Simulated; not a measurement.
# Electron transmission: linear Ga chain; one Ga replaced by Cd

The transmission of a linear Ga chain; one Ga replaced by Cd, at zero bias (PBE). The grey steps count the channels that the perfect lead has open at each energy, the most that could pass. Both spins are treated alike.

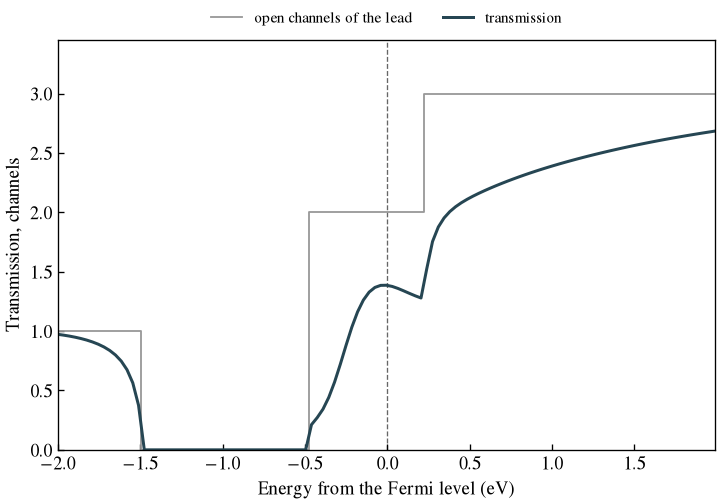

At the Fermi level the lead offers two channels for each spin, of which 1.39 get through. That makes a conductance of 1.39 G₀ (G₀ = 2e²/h). The leads are straight, evenly spaced chains, which a free chain of such atoms needn't be.

Unless a measurement is named, the values are calculated.

Measured cost: 37 s on 4 threads of Intel Xeon at 2.60GHz (Ice Lake), shared host (SCF, transmission and DOS, PBE, CdGa13, 14 atoms, k-mesh 1×1×4, cutoff 420 eV).
